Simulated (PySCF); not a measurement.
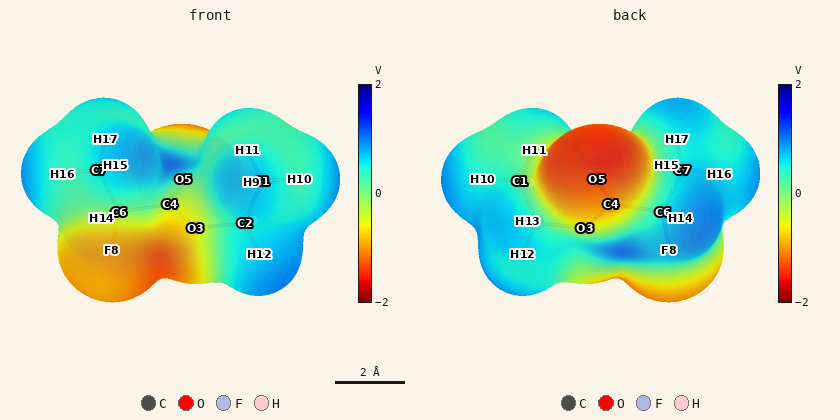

The picture shows: C$_{5}$H$_{9}$FO$_{2}$. The electrostatic potential painted on the density surface at 0.002 e/bohr³, seen from the front and from behind; the colour scale runs from red (negative) to blue (positive).

Geometry: GFN2-xTB.

Level of theory: PBE0/def2-SVPD, SCF density, gas phase in PySCF 2.14.0.

```xyz
17

C     2.4295    0.3300   -0.1305
C     1.7919   -0.8547    0.5799
O     0.4651   -0.5436    1.0140
C    -0.5103   -0.6800    0.1333
O    -0.3818   -1.0523   -1.0040
C    -1.8662   -0.2767    0.7122
C    -2.2682    1.0919    0.1748
F    -1.8133   -0.2408    2.0859
H     2.4229    1.2045    0.5157
H     3.4561    0.0884   -0.3899
H     1.8810    0.5567   -1.0416
H     2.3339   -1.1089    1.4925
H     1.7509   -1.7216   -0.0873
H    -2.6063   -1.0413    0.4429
H    -1.5456    1.8393    0.4947
H    -3.2487    1.3640    0.5570
H    -2.2977    1.0571   -0.9102
```

Q: Where is the surface potential most negative and most positive?

A: The most negative region (about −1.5 V) lies over O5, the most positive (about +1.0 V) over C4, H12 and H14. O5 is a likely acceptor of a hydrogen bond.

Time and hardware: the TDDFT PBE0/def2-SVPD run behind this (17 atoms in its input) took 38 s (wall time) on one thread of Intel Xeon 6975P-C, with a peak memory of 1 GiB. The host was shared with other jobs.
